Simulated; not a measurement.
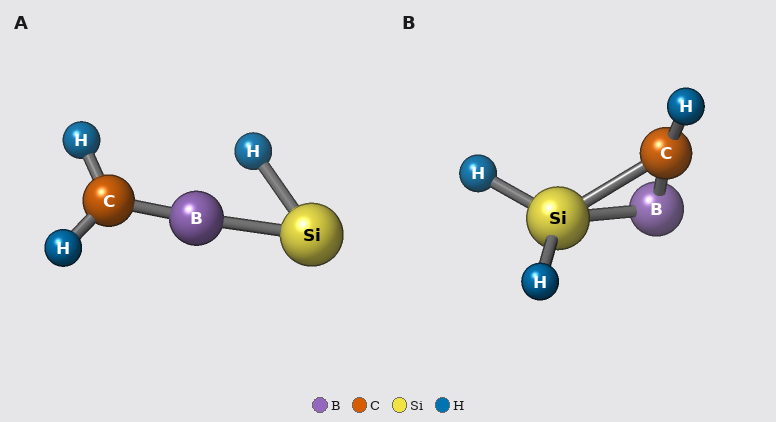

2 stationary structures of one formula. Geometries: PBE0-D4/def2-TZVP. Electronic energies: RHF-CCSD(T) (frozen core)/def2-TZVPP, without zero-point energy. No frequency run is at hand to confirm each as a minimum.

> Which structure is the most stable?

A is lowest; B lies 30.9 kJ/mol above it (Cs).

Give E(B) − E(A) in kJ/mol at these levels too: ωB97M-V/def2-TZVPP; RHF-CCSD(T) (frozen core)/def2-TZVPP; r2SCAN-D4/def2-TZVPP; PBE-D4/def2-TZVPP; PBE0-D4/def2-TZVP; B3LYP-D4/def2-TZVPP; PBE0-D4/def2-TZVPP.

| level | E(B) − E(A) (kJ/mol) |
| --- | --- |
| ωB97M-V/def2-TZVPP | +33.6 |
| RHF-CCSD(T) (frozen core)/def2-TZVPP | +30.9 |
| r2SCAN-D4/def2-TZVPP | +36.2 |
| PBE-D4/def2-TZVPP | +51.2 |
| PBE0-D4/def2-TZVP | +39.1 |
| B3LYP-D4/def2-TZVPP | +49.1 |
| PBE0-D4/def2-TZVPP | +39.6 |

Cost: 14 timed runs behind this (inputs of 6 atoms) took 1.1 to 13 s of wall time each (median 2.4 s), on 2 threads of Arm Neoverse V2. The hosts were shared, and the program was a development build.
